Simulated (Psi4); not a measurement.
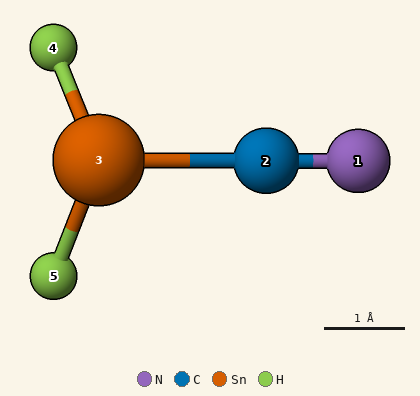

*The structure (ball-and-stick view, seen on its broad side; atoms are numbered from 1 in the order of the input). Sticks mark near contacts.*

CH2NSn (charge −1): single-point calculation

System: CH2NSn, charge −1.
Method: wB97M-V/def2-SVPD, RKS, core potentials def2 (Psi4 1.11).

The geometry is that of the parent species in another charge or spin state. The geometry comes from this level: PBE0-D4/def2-TZVP.

Input file (input.in)
```
memory 2200 mb

molecule {
  -1 1
  N      1.57565364    -2.90205241     3.14752783
  C      0.95620142    -1.60910180     1.50422200
  Sn     0.01814137     0.62568832    -1.67486426
  H     -3.11521352     0.07218754    -2.23743573
  H      0.65951442     3.67438348    -0.81749552
  units bohr
  symmetry c1
}

set {
  reference rks
  puream true
  e_convergence 1e-09
  d_convergence 1e-08
  scf_type pk
  dft_radial_points 99
  dft_spherical_points 590
}

energy('wb97m-v/def2-SVPD')
```

Machine: 1 thread of AMD EPYC (Zen 3), 176 GiB of memory available, shared host.

Command:
```bash
psi4 input.in input.out -n 1
```

What the program printed
```
Psi4 1.11 release

   => Loading Basis Set <=

    Name: DEF2-SVPD
    Role: ORBITAL
    Keyword: BASIS

    !!!  WARNING: ECP capability is in beta. Please check occupations closely.  !!!

         ---------------------------------------------------------
                                   SCF
                              RKS Reference
                        1 Threads,   2098 MiB Core
         ---------------------------------------------------------

  ==> Geometry <==

    Molecular point group: c1
    Full point group: C1

    Geometry (in Bohr), charge = -1, multiplicity = 1:

       Center              X                  Y                   Z               Mass
    ------------   -----------------  -----------------  -----------------  -----------------
         N            1.350947861638    -3.029488192396     4.105965715556    14.003074004430
         C            0.731495641638    -1.736537582396     2.462659885556    12.000000000000
         SN          -0.206564408362     0.498252537604    -0.716426374444   119.902201630000
         H           -3.339919298362    -0.055248242396    -1.278997844444     1.007825032230
         H            0.434808641638     3.546947697604     0.140942365556     1.007825032230

  Running in c1 symmetry.

  Rotational constants: A =      3.10841  B =      0.09820  C =      0.09661 [cm^-1]
  Rotational constants: A =  93187.79462  B =   2944.07152  C =   2896.33818 [MHz]
  Nuclear repulsion =   94.907877874130961

  Charge       = -1
  Multiplicity = 1
  Electrons    = 38
  Nalpha       = 19
  Nbeta        = 19

  ==> Algorithm <==

  SCF Algorithm Type is PK.
  DIIS enabled.
  MOM disabled.
  Fractional occupation disabled.
  Guess Type is SAD.
  Energy threshold   = 1.00e-09
  Density threshold  = 1.00e-08
  Integral threshold = 1.00e-12

  ==> Primary Basis <==

  Basis Set: DEF2-SVPD
    Blend: DEF2-SVPD
    Number of shells: 36
    Number of basis functions: 88
    Number of Cartesian functions: 95
    Spherical Harmonics?: true
    Max angular momentum: 2

  Core potential: DEF2-SVPD
    Number of shells: 4
    Number of ECP primitives: 18
    Number of ECP core electrons: 28
    Max angular momentum: 3

  ==> DFT Potential <==

   => LibXC <=

    Version 7.1.2

   => Composite Functional: WB97M-V <=

    wB97M-V Hyb-GGA Exchange-Correlation Functional

    Deriv               =              1
    GGA                 =           TRUE
    Meta                =           TRUE

    Exchange Hybrid     =           TRUE
    MP2 Hybrid          =          FALSE

   => Exchange-Correlation Functionals <=

    1.0000   wB97M-V exchange-correlation functional

   => Exact (HF) Exchange <=

    0.8500            HF,LR [omega = 0.3000]
    0.1500               HF

   => LibXC Density Thresholds  <==

    XC_HYB_MGGA_XC_WB97M_V:  1.00E-13

   => VV10 Non-Local Parameters <=

    VV10 B              =     6.0000E+00
    VV10 C              =     1.0000E-02

   => Molecular Quadrature <=

    Radial Scheme          =       TREUTLER
    Pruning Scheme         =           NONE
    Nuclear Scheme         =       TREUTLER

    Blocking Scheme        =         OCTREE
    BS radius alpha        =              1
    Pruning alpha          =              1
    Radial Points          =             99
    Spherical Points       =            590
    Total Points           =         281408
    Total Blocks           =           2105
    Max Points             =            256
    Max Functions          =             88
    Weights Tolerance      =       1.00E-15

  ==> Integral Setup <==

  Using in-core PK algorithm.
   Calculation information:
      Number of atoms:                   5
      Number of AO shells:              36
      Number of primitives:             65
      Number of atomic orbitals:        95
      Number of basis functions:        88

      Integral cutoff                 1.00e-12
      Number of threads:                 1

  Performing in-core PK
  Using 23008458 doubles for integral storage.
  We computed 216203 shell quartets total.
  Whereas there are 222111 unique shell quartets.

  Computing range-separated integrals for PK
  We computed 216203 wK shell quartets total.
  Whereas there are 222111 wK unique shell quartets.

  ==> DiskJK: Disk-Based J/K Matrices <==

    J tasked:                  Yes
    K tasked:                  Yes
    wK tasked:                 Yes
    Omega:               3.000E-01
    Memory [MiB]:              457
    Schwarz Cutoff:          1E-12

  Cached 50.0% of DFT collocation blocks in 0.770 [GiB].

  Minimum eigenvalue in the overlap matrix is 3.6604156739E-04.
  Reciprocal condition number of the overlap matrix is 5.9405631855E-05.
    Using symmetric orthogonalization.

  ==> Pre-Iterations <==

  SCF Guess: Superposition of Atomic Densities via on-the-fly atomic UHF (no occupation information).

   -------------------------
    Irrep   Nso     Nmo
   -------------------------
     A         88      88
   -------------------------
    Total      88      88
   -------------------------

  ==> Iterations <==

                        Total Energy        Delta E     RMS |[F,P]|

   @RKS iter SAD:  -306.28488688809068   -3.06285e+02   0.00000e+00
   @RKS iter   1:  -308.00168774806554   -1.71680e+00   6.19381e-03 DIIS/ADIIS
   @RKS iter   2:  -308.15594631362382   -1.54259e-01   4.10819e-03 DIIS/ADIIS
   @RKS iter   3:  -308.20837205279662   -5.24257e-02   1.08072e-03 DIIS/ADIIS
   @RKS iter   4:  -308.21168803384870   -3.31598e-03   4.35821e-04 DIIS/ADIIS
   @RKS iter   5:  -308.21244989473803   -7.61861e-04   5.47095e-05 DIIS
   @RKS iter   6:  -308.21249849802444   -4.86033e-05   2.36421e-05 DIIS
   @RKS iter   7:  -308.21250611763912   -7.61961e-06   8.09659e-06 DIIS
   @RKS iter   8:  -308.21250838136910   -2.26373e-06   1.74576e-06 DIIS
   @RKS iter   9:  -308.21250851561638   -1.34247e-07   5.56888e-07 DIIS
   @RKS iter  10:  -308.21250852883730   -1.32209e-08   1.76873e-07 DIIS
   @RKS iter  11:  -308.21250852985378   -1.01647e-09   5.22146e-08 DIIS
   @RKS iter  12:  -308.21250852994291   -8.91305e-11   1.39742e-08 DIIS
   @RKS iter  13:  -308.21250852994774   -4.83169e-12   4.42906e-09 DIIS
  Energy and wave function converged.

  ==> Post-Iterations <==

   Electrons on quadrature grid:
      Ntotal   =   37.9999997926 ; deviation = -2.074e-07

    Orbital Energies [Eh]
    ---------------------

    Doubly Occupied:

       1A    -14.334109     2A    -10.200720     3A     -5.042286
       4A     -3.375577     5A     -3.372436     6A     -3.367611
       7A     -0.937353     8A     -0.933886     9A     -0.927110
      10A     -0.925694    11A     -0.923994    12A     -0.835941
      13A     -0.463352    14A     -0.332745    15A     -0.279631
      16A     -0.277398    17A     -0.266489    18A     -0.228920
      19A     -0.075282

    Virtual:

      20A      0.176834    21A      0.216544    22A      0.237714
      23A      0.246068    24A      0.264564    25A      0.267646
      26A      0.286382    27A      0.309224    28A      0.322187
      29A      0.324816    30A      0.337281    31A      0.352149
      32A      0.380204    33A      0.418649    34A      0.420458
      35A      0.462470    36A      0.470927    37A      0.479531
      38A      0.498480    39A      0.511029    40A      0.512316
      41A      0.534870    42A      0.576073    43A      0.580522
      44A      0.583736    45A      0.644142    46A      0.660616
      47A      0.669362    48A      0.745193    49A      0.745934
      50A      0.761630    51A      0.795927    52A      0.841674
      53A      0.842842    54A      0.867516    55A      0.893368
      56A      0.921569    57A      0.923518    58A      0.987630
      59A      1.014541    60A      1.057718    61A      1.141639
      62A      1.141921    63A      1.230010    64A      1.372526
      65A      1.408099    66A      1.485802    67A      1.504036
      68A      1.779139    69A      1.900110    70A      1.948245
      71A      1.987493    72A      1.992625    73A      2.056249
      74A      2.059236    75A      2.071188    76A      2.082767
      77A      2.093582    78A      2.251700    79A      2.718112
      80A      2.719278    81A      2.863272    82A      3.162673
      83A      3.162860    84A      3.749348    85A     15.321734
      86A     16.066060    87A     16.435937    88A     52.697395

    Final Occupation by Irrep:
              A
    DOCC [    19 ]
    NA   [    19 ]
    NB   [    19 ]

  @RKS Final Energy:  -308.21250852994774

   => Energetics <=

    Nuclear Repulsion Energy =             94.9078778741309605
    One-Electron Energy =                -698.8582404009919173
    Two-Electron Energy =                 317.3844630005509089
    DFT Exchange-Correlation Energy =     -21.7932129710668718
    Empirical Dispersion Energy =           0.0000000000000000
    VV10 Nonlocal Energy =                  0.1466039674292041
    Total Energy =                       -308.2125085299477405

Computation Completed

Properties will be evaluated at   0.000000,   0.000000,   0.000000 [a0]

Properties computed using the SCF density matrix

 Multipole Moments:

 ------------------------------------------------------------------------------------
     Multipole            Electronic (a.u.)      Nuclear  (a.u.)        Total (a.u.)
 ------------------------------------------------------------------------------------

 L = 1.  Multiply by 2.5417464519 to convert [e a0] to [Debye]
 Dipole X            :         -6.8763048            6.3960812           -0.4802236
 Dipole Y            :         17.9926831          -17.1723876            0.8202955
 Dipole Z            :        -27.4265491           26.6182836           -0.8082655
 Magnitude           :                                                    1.2477149

 ------------------------------------------------------------------------------------

	total time  =        111 seconds =       1.85 minutes

    Psi4 run time: 0:01:51.28
```

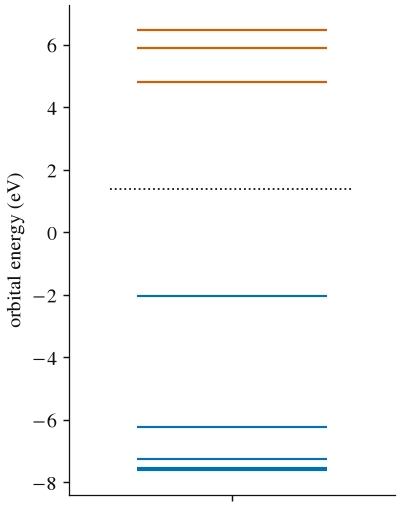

*Orbital energies near the frontier; the dotted line parts filled from empty levels, and levels within 0.02 eV of each other stand side by side.*

Highest filled −2.05 eV, lowest empty 4.81 eV, 6.86 eV apart.

Results in brief

```tsv
quantity	value
outcome	converged
total energy	−308.212509 hartree
basis functions	88
HOMO	−2.05 eV
LUMO	4.81 eV
wall time	1.9 min
peak memory	1.2 GiB
```
